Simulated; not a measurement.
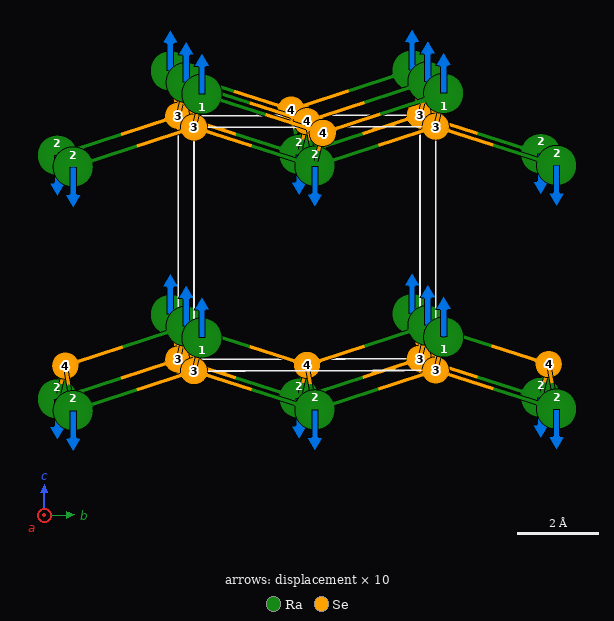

This is a relaxation of a crystal of RaSe (built on the PbO type) (coarse preliminary run). The starting structure is drawn; blue arrows show the displacements (the part carried along by the change of the cell is left out), magnified 10 times.

The picture is a ball-and-stick view of the cell of the calculation, seen from a free direction.

Case: volume 55.701 Å^3/atom.

Theory: DFT PBEsol, scalar-relativistic, plane waves, PAW. Settings: plane-wave cutoff 600 eV; k-point mesh 4 × 4 × 4; occupations gaussian; smearing width 0.05 eV; no spin polarisation; cell relaxed at fixed volume; force threshold 0.04 eV/Å; at most 40 steps.

**Atoms of which element are displaced furthest, and by how much?**

Radium: up to 0.11 Å, against 0.00 Å for selenium.

**What did the optimiser do to the structure, and how much energy did it gain?**

The largest moves relative to the cell, 0.11 Å, are those of Ra1 and Ra2. Ra1 goes along +c. Se stays in place. The drawn cell changes at constant volume: a = b 6.048 → 6.110 Å (+1.0 %), c 6.091 → 5.968 Å (−2.0 %). Some distances before and after: Ra1–Se3 3.178 → 3.235 Å. Among the angles between lasting bonds that change: Se3–Ra1–Se3 144.2° → 141.6°, Ra1–Se3–Ra1 144.2° → 141.6°. The space group stays P4/nmm (No. 129). The energy falls by 11.8 meV per atom in 2 accepted moves (3 points after the start). The largest force component goes from 0.28 to 0.02 eV/Å. Pressure: 0.55 GPa at the start and −0.73 GPa at the end. At 1 point the geometry stayed and the basis and grid were re-selected for the new cell (energy shift of less than 0.05 meV per atom at most each time). The run took roughly 3 core-minutes on a shared host.
